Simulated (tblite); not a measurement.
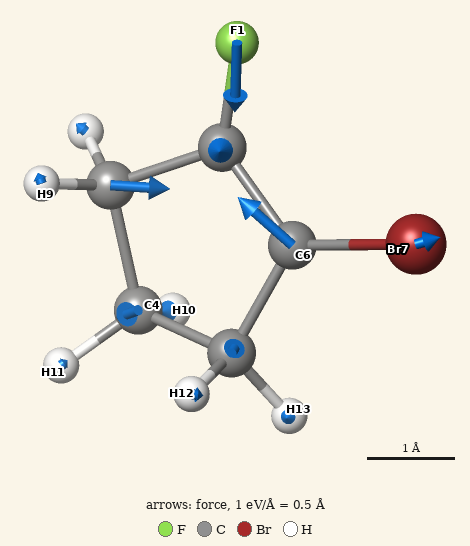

Starting geometry of C₅H₆BrF (charge +1, multiplicity 2) with the computed forces as blue arrows. A ball-and-stick model, seen at a tilt.

Level of theory: GFN2-xTB geometry optimisation, gas phase (tblite 0.8.0). 

**Is this structure relaxed? If not, where do the atoms go?**

It isn't relaxed: the largest force vector, on the F atom, is 1.98 eV/Å. The final displacements have little in common with the starting forces (cosine between the two patterns 0.18). The largest move after the best rigid fit is that of an H atom, 0.48 Å. By element the largest moves are H 0.48 Å, C 0.22 Å, Br 0.13 Å, F 0.10 Å. Near-neighbour distances that change, for instance: C–C 1.425 → 1.378 Å, C–F 1.346 → 1.300 Å, Br–C 1.827 → 1.859 Å, C–C 1.496 → 1.466 Å. Bond angles that change, for instance: H–C–H 108.8° → 104.2°, C–C–C 101.8° → 104.9°, C–C–H 110.5° → 113.3°. The energy falls by 32.9 kJ/mol in 55 geometry steps.

Time and hardware: the GFN2-xTB geometry optimisation behind this (13 atoms in its input) took 0.38 s (wall time) on one thread of AMD EPYC 7B13, with a peak memory of 0.18 GiB. The host was shared, so the time is rough.
